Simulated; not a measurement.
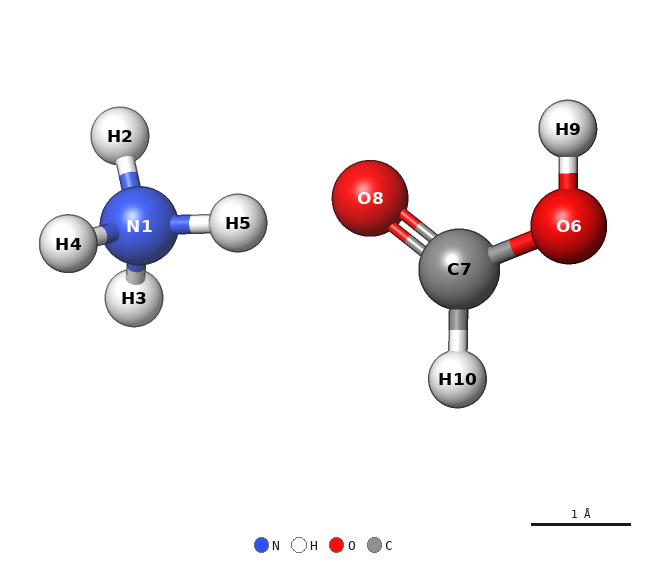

The species has charge +1 and is a spin singlet. The geometry was computed by an optimisation with PBE-D4/def2-SVP. No frequency run is at hand to confirm it as a minimum.

Describe the coordination of atom 1.

Answer. N1 has 4 neighbours (H2 at 1.03, H3 at 1.03, H4 at 1.03, H5 at 1.11 Å); the arrangement is tetrahedral.

Describe the coordination of atom 7.

Answer. C7 has 3 neighbours (O6 at 1.31, O8 at 1.23, H10 at 1.12 Å); the arrangement is trigonal planar.

Describe the coordination of atom 6.

Answer. O6 has 2 neighbours (C7 at 1.31, H9 at 0.99 Å); the arrangement is bent.

Timing: the calculation behind this (10 atoms in its input) needed 4.2 s of wall time on 4 threads of AMD EPYC 7R43. The host was shared, and the program was a development build.
